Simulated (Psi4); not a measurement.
## Energy and gradient calculation of C2H7P

- system: C2H7P (dimethylphosphine)
- method: PBE/6-311+G**, RKS (Psi4 1.11)

The geometry comes from this level: PBE0-D4/def2-TZVP.

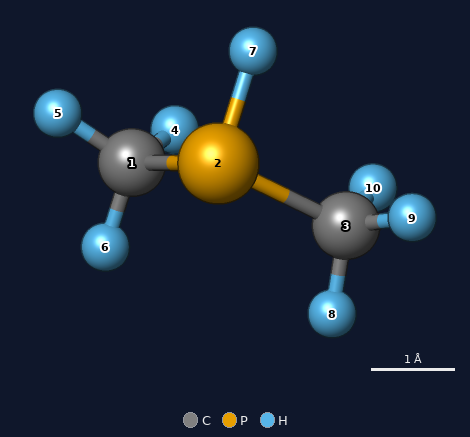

Fig. 1: The input geometry (ball-and-stick view, seen at a tilt; atoms are numbered from 1 in the order of the input).

### Input (calc.in)
```
memory 1.6 GB

molecule m {
  0 1
  C
  P 1 1.843657
  C 2 1.843658 1 100.20468
  H 1 1.091848 2 113.10477 3 -47.50985
  H 1 1.091707 4 109.06251 2 121.87508
  H 1 1.092316 5 107.55745 4 -117.8527
  H 2 1.421778 1 97.07214 5 -70.70389
  H 3 1.09231 2 108.82913 7 -172.09077
  H 3 1.09171 8 107.55744 2 118.33263
  H 3 1.091848 9 109.06149 8 -117.85322
  units angstrom
  symmetry c1
  no_reorient
  no_com
}

set puream true
set e_convergence 1e-09
set d_convergence 1e-08
set scf_type pk
set dft_radial_points 99
set dft_spherical_points 590

gradient("pbe/6-311+G**")
```

Run on 1 thread of Intel Xeon @ 2.70GHz, 189 GiB of memory available, shared host.

Run as:
```bash
psi4 -n 1 calc.in calc.out
```

### The program's output
```
Psi4 1.11 release

gradient() will perform analytic gradient computation.

   => Loading Basis Set <=

    Name: 6-311+G**
    Role: ORBITAL
    Keyword: BASIS

         ---------------------------------------------------------
                                   SCF
                              RKS Reference
                        1 Threads,   1525 MiB Core
         ---------------------------------------------------------

  ==> Geometry <==

    Molecular point group: c1
    Full point group: C1

    Geometry (in Angstrom), charge = 0, multiplicity = 1:

       Center              X                  Y                   Z               Mass
    ------------   -----------------  -----------------  -----------------  -----------------
         C           -0.020766756791     0.453555476315    -1.464457871065    12.000000000000
         P           -0.020766756791     0.453555476315     0.379199128935    30.973761998420
         C           -0.020766756791    -1.360937956180     0.705831038573    12.000000000000
         H            0.719775085210    -0.224791928220    -1.892913976297     1.007825032230
         H            0.171603260755     1.465636360919    -1.825719871860     1.007825032230
         H           -1.012304252658     0.160752392523    -1.816983036503     1.007825032230
         H            1.374571818123     0.662938401272     0.554246932059     1.007825032230
         H           -1.012339602087    -1.759747105735     0.480274635865     1.007825032230
         H            0.171767781396    -1.537175738098     1.765878877083     1.007825032230
         H            0.719688748835    -1.902808986279     0.114025761448     1.007825032230

  Running in c1 symmetry.

  Rotational constants: A =      0.54140  B =      0.23396  C =      0.18100 [cm^-1]
  Rotational constants: A =  16230.77976  B =   7013.97640  C =   5426.28571 [MHz]
  Nuclear repulsion =  113.554279126043866

  Charge       = 0
  Multiplicity = 1
  Electrons    = 34
  Nalpha       = 17
  Nbeta        = 17

  ==> Algorithm <==

  SCF Algorithm Type is PK.
  DIIS enabled.
  MOM disabled.
  Fractional occupation disabled.
  Guess Type is SAD.
  Energy threshold   = 1.00e-09
  Density threshold  = 1.00e-08
  Integral threshold = 1.00e-12

  ==> Primary Basis <==

  Basis Set: 6-311+G**
    Blend: 6-311+G**
    Number of shells: 62
    Number of basis functions: 116
    Number of Cartesian functions: 119
    Spherical Harmonics?: true
    Max angular momentum: 2

  ==> DFT Potential <==

   => LibXC <=

    Version 7.1.2

   => Composite Functional: PBE <=

    PBE GGA Exchange-Correlation Functional

    Deriv               =              1
    GGA                 =           TRUE
    Meta                =          FALSE

    Exchange Hybrid     =          FALSE
    MP2 Hybrid          =          FALSE

   => Exchange Functionals <=

    1.0000     XC_GGA_X_PBE

   => Correlation Functionals <=

    1.0000     XC_GGA_C_PBE

   => LibXC Density Thresholds  <==

    XC_GGA_C_PBE:  1.00E-12
    XC_GGA_X_PBE:  1.00E-15

   => Molecular Quadrature <=

    Radial Scheme          =       TREUTLER
    Pruning Scheme         =           NONE
    Nuclear Scheme         =       TREUTLER

    Blocking Scheme        =         OCTREE
    BS radius alpha        =              1
    Pruning alpha          =              1
    Radial Points          =             99
    Spherical Points       =            590
    Total Points           =         556267
    Total Blocks           =           3923
    Max Points             =            256
    Max Functions          =            116
    Weights Tolerance      =       1.00E-15

  ==> Integral Setup <==

  Using in-core PK algorithm.
   Calculation information:
      Number of atoms:                  10
      Number of AO shells:              62
      Number of primitives:            105
      Number of atomic orbitals:       119
      Number of basis functions:       116

      Integral cutoff                 1.00e-12
      Number of threads:                 1

  Performing in-core PK
  Using 46056582 doubles for integral storage.
  We computed 1779879 shell quartets total.
  Whereas there are 1908081 unique shell quartets.

  ==> DiskJK: Disk-Based J/K Matrices <==

    J tasked:                  Yes
    K tasked:                   No
    wK tasked:                  No
    Memory [MiB]:             1029
    Schwarz Cutoff:          1E-12

  Cached 7.2% of DFT collocation blocks in 0.107 [GiB].

  Minimum eigenvalue in the overlap matrix is 5.5473639361E-04.
  Reciprocal condition number of the overlap matrix is 6.2641754348E-05.
    Using symmetric orthogonalization.

  ==> Pre-Iterations <==

  SCF Guess: Superposition of Atomic Densities via on-the-fly atomic UHF (no occupation information).

   -------------------------
    Irrep   Nso     Nmo
   -------------------------
     A        116     116
   -------------------------
    Total     116     116
   -------------------------

  ==> Iterations <==

                        Total Energy        Delta E     RMS |[F,P]|

   @RKS iter SAD:  -420.94745984336851   -4.20947e+02   0.00000e+00
   @RKS iter   1:  -420.86309007474330    8.43698e-02   1.01825e-02 DIIS/ADIIS
   @RKS iter   2:  -419.81013514726999    1.05295e+00   1.38424e-02 DIIS/ADIIS
   @RKS iter   3:  -421.50394610460449   -1.69381e+00   1.51710e-03 DIIS/ADIIS
   @RKS iter   4:  -421.51942075098964   -1.54746e-02   6.03938e-04 DIIS/ADIIS
   @RKS iter   5:  -421.52260577974403   -3.18503e-03   1.49729e-04 DIIS/ADIIS
   @RKS iter   6:  -421.52279840530360   -1.92626e-04   2.82055e-05 DIIS
   @RKS iter   7:  -421.52280507957744   -6.67427e-06   7.69573e-06 DIIS
   @RKS iter   8:  -421.52280557642632   -4.96849e-07   2.61302e-06 DIIS
   @RKS iter   9:  -421.52280562606853   -4.96422e-08   5.33517e-07 DIIS
   @RKS iter  10:  -421.52280562800507   -1.93654e-09   8.76788e-08 DIIS
   @RKS iter  11:  -421.52280562806243   -5.73550e-11   6.74940e-09 DIIS
  Energy and wave function converged.

  ==> Post-Iterations <==

   Electrons on quadrature grid:
      Ntotal   =   34.0000007990 ; deviation = 7.990e-07

    Orbital Energies [Eh]
    ---------------------

    Doubly Occupied:

       1A    -76.274595     2A     -9.879640     3A     -9.879637
       4A     -6.288797     5A     -4.505688     6A     -4.505674
       7A     -4.499839     8A     -0.682532     9A     -0.628319
      10A     -0.504915    11A     -0.392623    12A     -0.384095
      13A     -0.363554    14A     -0.357923    15A     -0.303898
      16A     -0.301104    17A     -0.203876

    Virtual:

      18A     -0.020494    19A     -0.007348    20A      0.013396
      21A      0.022732    22A      0.033564    23A      0.044996
      24A      0.052655    25A      0.056350    26A      0.063158
      27A      0.070773    28A      0.081030    29A      0.092729
      30A      0.101072    31A      0.117963    32A      0.126450
      33A      0.129934    34A      0.139984    35A      0.170089
      36A      0.183201    37A      0.242101    38A      0.256402
      39A      0.267963    40A      0.283348    41A      0.302242
      42A      0.329496    43A      0.353673    44A      0.356988
      45A      0.427840    46A      0.450558    47A      0.488456
      48A      0.489777    49A      0.551051    50A      0.558263
      51A      0.572703    52A      0.611038    53A      0.644543
      54A      0.648999    55A      0.665360    56A      0.667279
      57A      0.685885    58A      0.711587    59A      0.818651
      60A      0.836965    61A      0.876926    62A      0.880726
      63A      1.020953    64A      1.037061    65A      1.044963
      66A      1.075183    67A      1.363363    68A      1.368397
      69A      1.389139    70A      1.390319    71A      1.489706
      72A      1.509112    73A      1.513422    74A      1.520487
      75A      1.524371    76A      1.563526    77A      1.595335
      78A      1.651354    79A      1.661405    80A      1.710946
      81A      1.741923    82A      1.785471    83A      1.820278
      84A      1.960872    85A      1.969488    86A      2.025488
      87A      2.098723    88A      2.116358    89A      2.152102
      90A      2.167901    91A      2.365348    92A      2.365534
      93A      2.415247    94A      2.419452    95A      2.430645
      96A      2.432344    97A      2.448102    98A      2.472090
      99A      2.510770   100A      2.594057   101A      2.628092
     102A      2.753945   103A      2.829396   104A      3.093471
     105A      3.172061   106A      3.643501   107A      3.666726
     108A      3.671519   109A      3.674841   110A      6.913718
     111A     13.721881   112A     13.794540   113A     13.798782
     114A     23.669831   115A     23.673522   116A    162.447262

    Final Occupation by Irrep:
              A
    DOCC [    17 ]
    NA   [    17 ]
    NB   [    17 ]

  @RKS Final Energy:  -421.52280562806243

   => Energetics <=

    Nuclear Repulsion Energy =            113.5542791260438662
    One-Electron Energy =                -804.3471005123565192
    Two-Electron Energy =                 305.7109201482938943
    DFT Exchange-Correlation Energy =     -36.4409043900436629
    Empirical Dispersion Energy =           0.0000000000000000
    VV10 Nonlocal Energy =                  0.0000000000000000
    Total Energy =                       -421.5228056280624287

Computation Completed

Properties will be evaluated at   0.000000,   0.000000,   0.000000 [a0]

Properties computed using the SCF density matrix

 Multipole Moments:

 ------------------------------------------------------------------------------------
     Multipole            Electronic (a.u.)      Nuclear  (a.u.)        Total (a.u.)
 ------------------------------------------------------------------------------------

 L = 1.  Multiply by 2.5417464519 to convert [e a0] to [Debye]
 Dipole X            :         -0.8803538            1.0810375            0.2006837
 Dipole Y            :          2.9647853           -3.3564547           -0.3916694
 Dipole Z            :          2.4787251           -2.8061767           -0.3274515
 Magnitude           :                                                    0.5485466

 ------------------------------------------------------------------------------------

	total time  =         34 seconds =       0.57 minutes

         ------------------------------------------------------------
                                   SCF GRAD
         ------------------------------------------------------------

  ==> Geometry <==

    Molecular point group: c1
    Full point group: C1

    Geometry (in Angstrom), charge = 0, multiplicity = 1:

       Center              X                  Y                   Z               Mass
    ------------   -----------------  -----------------  -----------------  -----------------
         C           -0.020766756791     0.453555476315    -1.464457871065    12.000000000000
         P           -0.020766756791     0.453555476315     0.379199128935    30.973761998420
         C           -0.020766756791    -1.360937956180     0.705831038573    12.000000000000
         H            0.719775085210    -0.224791928220    -1.892913976297     1.007825032230
         H            0.171603260755     1.465636360919    -1.825719871860     1.007825032230
         H           -1.012304252658     0.160752392523    -1.816983036503     1.007825032230
         H            1.374571818123     0.662938401272     0.554246932059     1.007825032230
         H           -1.012339602087    -1.759747105735     0.480274635865     1.007825032230
         H            0.171767781396    -1.537175738098     1.765878877083     1.007825032230
         H            0.719688748835    -1.902808986279     0.114025761448     1.007825032230

  Nuclear repulsion =  113.554279126043866

  ==> Basis Set <==

  Basis Set: 6-311+G**
    Blend: 6-311+G**
    Number of shells: 62
    Number of basis functions: 116
    Number of Cartesian functions: 119
    Spherical Harmonics?: true
    Max angular momentum: 2

  ==> DirectJKGrad: Integral-Direct SCF Gradients <==

    Gradient:                    1
    J tasked:                  Yes
    K tasked:                   No
    wK tasked:                  No
    Integrals threads:           1
    Schwarz Cutoff:          1E-12

  ==> DFT Potential <==

   => LibXC <=

    Version 7.1.2

   => Composite Functional: PBE <=

    PBE GGA Exchange-Correlation Functional

    Deriv               =              1
    GGA                 =           TRUE
    Meta                =          FALSE

    Exchange Hybrid     =          FALSE
    MP2 Hybrid          =          FALSE

   => Exchange Functionals <=

    1.0000     XC_GGA_X_PBE

   => Correlation Functionals <=

    1.0000     XC_GGA_C_PBE

   => LibXC Density Thresholds  <==

    XC_GGA_C_PBE:  1.00E-12
    XC_GGA_X_PBE:  1.00E-15

   => Molecular Quadrature <=

    Radial Scheme          =       TREUTLER
    Pruning Scheme         =           NONE
    Nuclear Scheme         =       TREUTLER

    Blocking Scheme        =         OCTREE
    BS radius alpha        =              1
    Pruning alpha          =              1
    Radial Points          =             99
    Spherical Points       =            590
    Total Points           =         556267
    Total Blocks           =           3923
    Max Points             =            256
    Max Functions          =            116
    Weights Tolerance      =       1.00E-15

  -Total Gradient:
     Atom            X                  Y                   Z
    ------   -----------------  -----------------  -----------------
       1       -0.000466131879     0.000303291337     0.002053460434
       2        0.006984894842    -0.008535633822    -0.007136089767
       3       -0.000471849334     0.002073208910    -0.000069097084
       4       -0.003726481330     0.003341433511     0.003023056431
       5       -0.000849635417    -0.004807328122     0.002202821701
       6        0.004641944911     0.001169218889     0.002097405951
       7       -0.006178604077    -0.000695314846    -0.000581935570
       8        0.004644843339     0.002272316416     0.000780135576
       9       -0.000849257765     0.001315758703    -0.005120182606
      10       -0.003725514777     0.003567659916     0.002754279098

	total time  =         13 seconds =       0.22 minutes

    Psi4 run time: 0:00:47.84
```

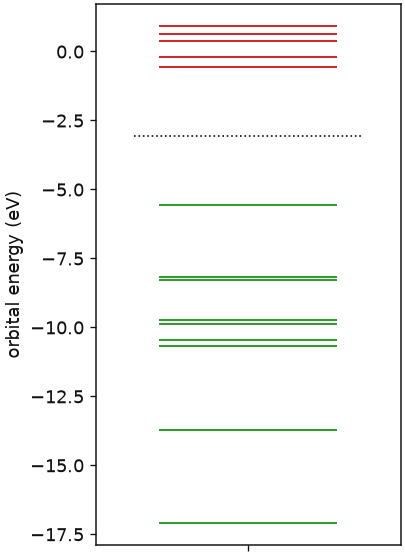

Fig. 2: Orbital energies near the frontier; the dotted line parts filled from empty levels, and levels within 0.02 eV of each other stand side by side. Highest filled −5.55 eV, lowest empty −0.56 eV, 4.99 eV apart.

### Summary

| quantity | value |
| --- | --- |
| outcome | converged |
| total energy | −421.522806 hartree |
| basis functions | 116 |
| largest force | 0.676 eV/Å |
| HOMO | −5.55 eV |
| LUMO | −0.56 eV |
| dipole moment | 1.39 D |
| wall time | 49 s |
| peak memory | 0.71 GiB |
